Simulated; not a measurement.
## Abstraction of Br: CHBr2Cl + SiH2(CH3) → CHBrCl + SiH2(CH3)Br

Species: CHBr2Cl (chlorodibromomethane) `ClC(Br)Br`, singlet; SiH2(CH3), doublet; CHBrCl `Cl[CH]Br`, doublet; SiH2(CH3)Br, singlet. A radical takes Br: the energy is the difference in strength between the C–Br bond broken and the Si–Br bond made.

Shapes, held fixed at every level: PBE0-D4/def2-TZVP. Programs: an electronic-structure code. The zero-point and thermal change to 298 K, harmonic and unscaled (PBE0-D4/def2-TZVP), is -0.3 kJ/mol.

```json
{"level": "HF/def2-SVP", "kind": "Hartree–Fock", "ΔH(298 K) (kJ/mol)": "-184.8", "less CCSD(T)/def2-TZVPP": "-37.2", "core time (sum over the molecules)": "–"}
{"level": "PBE-D4/def2-TZVPP", "kind": "GGA", "ΔH(298 K) (kJ/mol)": "-140.6", "less CCSD(T)/def2-TZVPP": "+7.0", "core time (sum over the molecules)": "22 s"}
{"level": "BHLYP-D4/def2-TZVPP", "kind": "global hybrid", "ΔH(298 K) (kJ/mol)": "-167.6", "less CCSD(T)/def2-TZVPP": "-20.0", "core time (sum over the molecules)": "28 s"}
{"level": "r2SCAN0-D4/def2-TZVPP", "kind": "global hybrid", "ΔH(298 K) (kJ/mol)": "-165.9", "less CCSD(T)/def2-TZVPP": "-18.3", "core time (sum over the molecules)": "51 s"}
{"level": "wB97M-V/def2-TZVPP", "kind": "range-separated hybrid", "ΔH(298 K) (kJ/mol)": "-157.9", "less CCSD(T)/def2-TZVPP": "-10.3", "core time (sum over the molecules)": "1.7 min"}
{"level": "wB97X-V/def2-TZVPP", "kind": "range-separated hybrid", "ΔH(298 K) (kJ/mol)": "-159.8", "less CCSD(T)/def2-TZVPP": "-12.2", "core time (sum over the molecules)": "71 s"}
{"level": "CCSD/def2-SVP", "kind": "coupled cluster or CI", "ΔH(298 K) (kJ/mol)": "-150.3", "less CCSD(T)/def2-TZVPP": "-2.7", "core time (sum over the molecules)": "–"}
{"level": "CCSD(T)/def2-TZVPP", "kind": "coupled cluster or CI", "ΔH(298 K) (kJ/mol)": "-147.6", "less CCSD(T)/def2-TZVPP": "0.0", "core time (sum over the molecules)": "6.7 min"}
```

The highest level, CCSD(T)/def2-TZVPP, gives ΔH(298 K) = -147.6 kJ/mol; the levels span -184.8 to -140.6. The column of differences is taken from that level and isn't an error. No measured value is set beside it here. Open shells run unrestricted unless RO is named. Relativity is left out for Br unless named. Correlated rows may include outer-core shells of Br, which these sets cover unevenly. Core time is wall time times threads, on shared x86 and Arm servers, and rough.

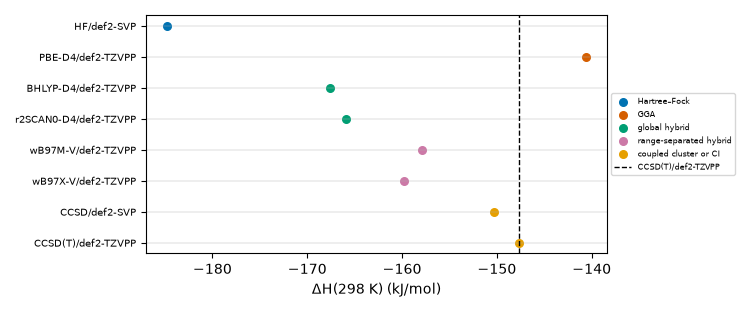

The values of the table, level by level.

Time and hardware: 32 timed runs behind this (inputs of 4 to 8 atoms) took 1.1 to 87 s of wall time each (median 5.7 s), on 2 to 4 threads of Arm Neoverse V1 (where recorded). Of these: CCSD(T)/def2-SVP single point (4 runs), 1.4 to 5 s each; PBE-D4/def2-TZVPP single point (4 runs), 1.1 to 3.4 s each; r2SCAN0-D4/def2-TZVPP single point (4 runs), 1.9 to 7 s each; wB97X-V/def2-TZVPP single point (4 runs), 3.2 to 9.5 s each; CCSD(T)/def2-TZVPP single point (4 runs), 24 to 87 s each; PBE0-D4/def2-TZVP vibrational analysis (4 runs), 42 to 70 s each. Each time covers all that its run computed. Some hosts were shared with other jobs. The program was a development build.
